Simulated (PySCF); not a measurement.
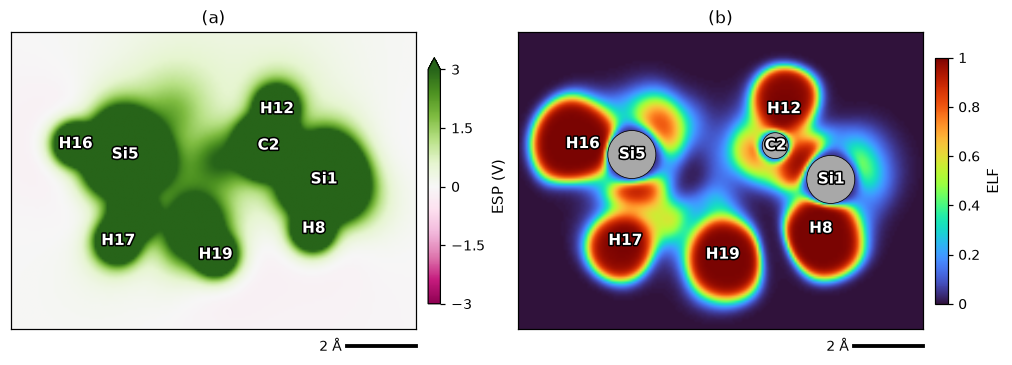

*C$_{2}$H$_{13}$BSi$_{4}$. (a) molecular electrostatic potential; (b) ELF on the plane of atoms Si1, C2 and H12. Grey discs cover the atomic cores in the ELF map.*

Geometry: GFN2-xTB.

These are results of PySCF, PBE0/pcSseg-1, SCF density, gas phase, non-relativistic, not measurements.

Input file:

```
{"job": {"kind": "nmr", "xc": "PBE0", "basis": "pcSseg-1"}, "charge": 0, "multiplicity": 1}
Si    -3.165778     0.002345     0.651434
C     -1.802687    -0.785222    -0.403903
Si    -0.529128     0.422276    -1.186036
B      0.931060    -0.410963    -2.186044
Si     2.330004    -1.106705    -0.995132
C      2.508841     0.448733     0.130031
Si     0.816194     1.236126     0.561502
H     -2.563850     0.779009     1.738170
H     -4.027340    -1.040153     1.223026
H     -3.991507     0.880695    -0.180828
H     -1.253983    -1.505651     0.204653
H     -2.273111    -1.365001    -1.199424
H     -1.359118     1.457706    -1.851353
H      1.146338    -0.165152    -3.313304
H      1.992264    -2.241366    -0.109464
H      3.673391    -1.449201    -1.508154
H      3.081922     0.215243     1.026228
H      3.102368     1.187598    -0.412305
H      0.402017     0.757230     1.888267
H      0.976954     2.693130     0.690510
```

Launched as:

```sh
OMP_NUM_THREADS=1 python probes_run.py task.json out
```

Q: Describe what can be read from this map.

A:
- The plane passes through Si, C and H nuclei.
- C–Si (1.90 Å): the ELF peaks at about 0.95 between the atoms; a covalent bond.
- C–H (1.09 Å): the ELF climbs to about 1 towards the hydrogen, as it does in any bond to H (an ordinary covalent bond to hydrogen).
- Si–H (1.47 Å): the ELF climbs to about 1 towards the hydrogen.
- The potential has no marked negative region in this plane.

The PBE0/pcSseg-1 NMR shielding run behind this (20 atoms in its input) took 2.8 min on one thread of Intel Xeon at 2.5 GHz, with a peak memory of 1 GiB. The host was shared, so the time is rough.
